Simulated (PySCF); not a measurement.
# NMR shielding calculation, with input and output: C₃H₁₂OSSi₂

System: C₃H₁₂OSSi₂.
Method: GIAO PBE0/pcSseg-1 NMR shielding, non-relativistic, gas phase (PySCF 2.14.0).

The geometry comes from this level: GFN2-xTB. Figures and captions count atoms from 1; the log counts them from 0 in places.

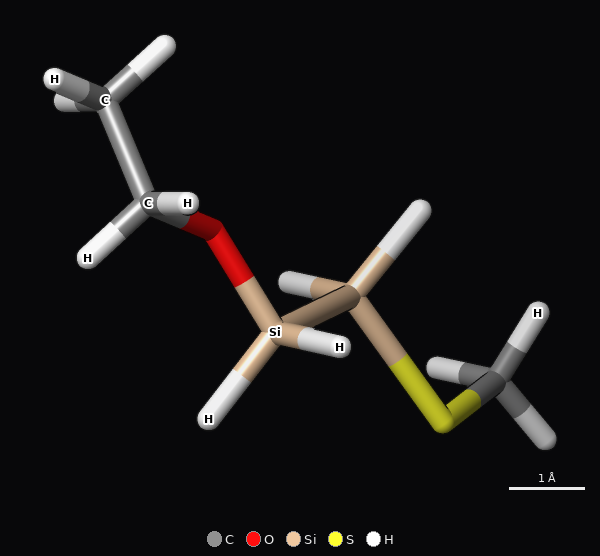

Fig. 1: The structure (stick view, seen at a tilt).

Input file:
```
{"job": {"xc": "PBE0", "basis": "pcSseg-1", "kind": "nmr", "pop": false}, "charge": 0, "multiplicity": 1}
C     -3.663145    -0.127486    -0.869100
C     -2.806010    -0.237332     0.381085
O     -1.453175    -0.117081     0.043625
Si    -0.177789    -0.169739     1.040007
Si     1.429294     0.122763    -0.551570
S      3.297155     0.094971     0.507949
C      4.435247     0.336448    -0.886989
H     -3.398395    -0.914153    -1.570783
H     -3.498686     0.833971    -1.348524
H     -4.713431    -0.220965    -0.607611
H     -2.969433    -1.203453     0.872792
H     -3.069885     0.550904     1.095884
H     -0.153376    -1.437095     1.788836
H     -0.285701     0.867594     2.079175
H      1.452630     1.387342    -1.303546
H      1.582275    -0.904021    -1.594494
H      4.220978     1.285182    -1.368339
H      5.441089     0.341713    -0.481410
H      4.320557    -0.480314    -1.592259
```

The first line tells a small driver script what to run in PySCF; the rest is the geometry in Å.

Machine: 1 CPU thread, shared host.

Command:
```bash
OMP_NUM_THREADS=1 python <driver script> task.json out
```

Log:
```
coarse grid: 16656 points
cycle   1  E = -1173.1566763625  dE =  5.191e-01  |g| = 6.957e-01  |ddm| = 3.788e+00
cycle   2  E = -1173.0237922636  dE =  1.329e-01  |g| = 1.093e+00  |ddm| = 1.672e+00
cycle   3  E = -1173.2497441423  dE = -2.260e-01  |g| = 1.082e-01  |ddm| = 1.169e+00
cycle   4  E = -1173.2519550259  dE = -2.211e-03  |g| = 4.051e-02  |ddm| = 1.442e-01
cycle   5  E = -1173.2523552250  dE = -4.002e-04  |g| = 6.310e-03  |ddm| = 4.921e-02
cycle   6  E = -1173.2523643221  dE = -9.097e-06  |g| = 2.130e-03  |ddm| = 9.508e-03
final grid: 144896 points
cycle   7  E = -1173.3050332763  dE = -2.099e-05  |g| = 1.224e-02  |ddm| = 2.451e-02
cycle   8  E = -1173.3050064384  dE =  2.684e-05  |g| = 1.678e-02  |ddm| = 2.027e-02
cycle   9  E = -1173.3050645820  dE = -5.814e-05  |g| = 1.381e-03  |ddm| = 1.249e-02
cycle  10  E = -1173.3050649711  dE = -3.891e-07  |g| = 2.087e-04  |ddm| = 1.446e-03
cycle  11  E = -1173.3050649799  dE = -8.757e-09  |g| = 7.878e-05  |ddm| = 2.809e-04
cycle  12  E = -1173.3050649815  dE = -1.617e-09  |g| = 1.967e-05  |ddm| = 9.491e-05
cycle  13  E = -1173.3050649816  dE = -9.209e-11  |g| = 4.287e-06  |ddm| = 1.896e-05
```

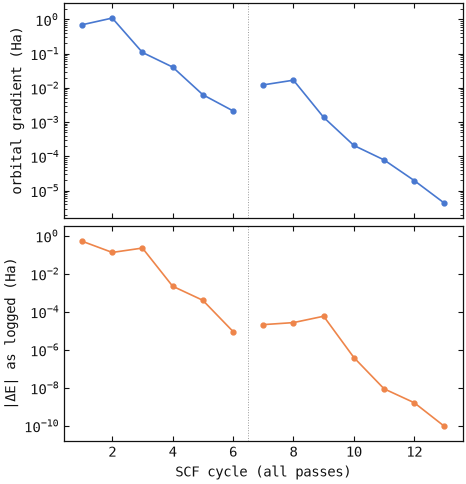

Fig. 2: Convergence of the self-consistent field: orbital gradient and size of the energy change against the SCF cycle. The dotted line marks the change from a coarse to the final integration grid. The first 6 cycles use a coarse grid, the final grid takes over at cycle 7, and the field converges after 13 cycles in all.

```
converged SCF energy = -1173.3050649816

GIAO shielding tensors (ppm)
atom      isotropic    diamagn.    paramagn.     s11        s22        s33       span
  0 C      166.465     245.899     -79.433    148.423    165.233    185.738     37.315
  1 C      120.900     240.653    -119.752     88.725    105.060    168.915     80.191
  2 O      316.967     405.179     -88.212    297.339    321.458    332.105     34.765
  3 Si     375.307     882.410    -507.103    318.188    331.566    476.165    157.977
  4 Si     402.026     881.804    -479.779    341.758    393.295    471.024    129.266
  5 S      740.775    1060.516    -319.741    633.840    657.767    930.719    296.878
  6 C      167.765     250.305     -82.539    155.305    158.144    189.847     34.543
  7 H       30.277      29.409       0.868     26.634     28.841     35.356      8.722
  8 H       30.278      29.458       0.820     26.635     28.841     35.357      8.722
  9 H       30.773      25.525       5.248     26.760     27.670     37.889     11.129
 10 H       27.974      29.075      -1.101     22.983     28.015     32.924      9.941
 11 H       27.975      29.129      -1.155     22.984     28.017     32.922      9.938
 12 H       26.418      30.909      -4.491     23.080     25.654     30.522      7.442
 13 H       26.418      30.937      -4.520     23.079     25.652     30.522      7.443
 14 H       27.051      31.797      -4.746     23.162     26.054     31.936      8.774
 15 H       27.051      31.770      -4.719     23.164     26.053     31.937      8.773
 16 H       29.774      29.426       0.349     24.432     27.683     37.209     12.777
 17 H       29.560      27.378       2.182     23.528     26.592     38.560     15.032
 18 H       29.775      29.385       0.391     24.430     27.687     37.209     12.779
```

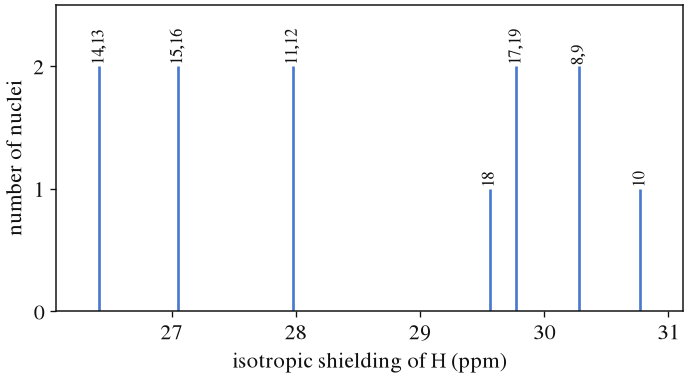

Fig. 3: Isotropic shieldings of the hydrogen nuclei in this fixed geometry, labelled by atom number; shielding grows to the right, so chemical shift grows to the left. The least shielded is H14 (26.4 ppm), the most shielded H10 (30.8 ppm).

Results in brief:

```tsv
quantity	value
outcome	converged
total energy	−1173.305065 hartree
HOMO	−6.63 eV
LUMO	−0.64 eV
dipole moment	1.77 D
isotropic shielding, C	120.9 to 167.8 ppm
isotropic shielding, O	317.0 ppm
isotropic shielding, Si	375.3 to 402.0 ppm
isotropic shielding, S	740.8 ppm
isotropic shielding, H	26.4 to 30.8 ppm
wall time	35 s
peak memory	0.92 GiB
```

Hardware used: one thread of Arm Neoverse V1. The machine was shared with other jobs.
